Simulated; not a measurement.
# Stretching a chain: linear Ni chain

Runs of a linear Ni chain, by PBE; each point is a run of its own.

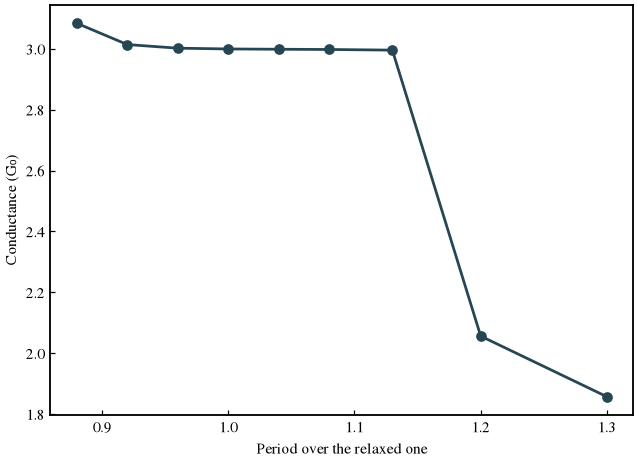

At the relaxed period the conductance is 3.00 G₀; squeezed to 0.88 of it the chain has 3.08 and drawn out to 1.30 it has 1.86. The atoms stay evenly spaced along the axis here, where a real chain might bend, pair up or break. The values count the open channels of a perfect chain, without contacts. Thermal smearing or an odd number of channels over both spins keeps some of them from being whole numbers.

Unless a measurement is named, the values are calculated.

Wall times in the study that this comes from, which may hold more runs than are used here (SCF and transmission, PBE, spin-polarised, Ni, 1 atom, cutoff 420 eV), all on 4 threads of Arm Neoverse V2, shared host:

| k-mesh | wall time |
| --- | --- |
| 1×1×42 | 20 s |
| 1×1×40 | 19 s |
| 1×1×39 | 22 s |
| 1×1×37 | 22 s |
| 1×1×36 | 21 s |
| 1×1×34 | 21 s |
| 1×1×33 | 23 s |
| 1×1×31 | 42 s |
| 1×1×29 | 55 s |
